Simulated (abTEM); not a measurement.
# SnSe₂: tilting the beam through the 001 reflection

SnSe₂ (space group P3̄m1, No. 164), a = 3.897 Å and c = 6.864 Å. A beam of 300 keV electrons is tilted in steps through the Bragg condition of 001 (1.0 on the axis, a tilt of 1.43 mrad), in a multislice simulation (abTEM) with the atoms at rest. It is also turned 46 mrad off the zone axis [100], so that at the Bragg condition 70 % or more of the intensity stays in the row of reflections through the direct beam and 001.

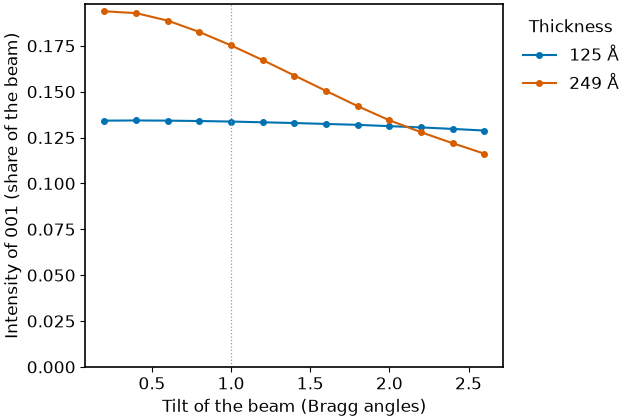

Behind 125 Å the curve is nearly flat, at about 13 %. Behind 249 Å the highest value shown is 19 %, at 0.2 and 0.4 Bragg angles. With only the direct and one diffracted beam the curve would be the same on both sides of 1.0. Here it is 19.3 % at 0.4 and 15.0 % at 1.6, so other beams take part. The potential includes the change by bonding. With free atoms alone the curve for 249 Å would differ by up to 2 % of its highest value; such differences let electron diffraction measure bonding.

The run (abTEM, rocking curves, SnSe2) took 25 s on 1 thread of Arm Neoverse V2, shared host.
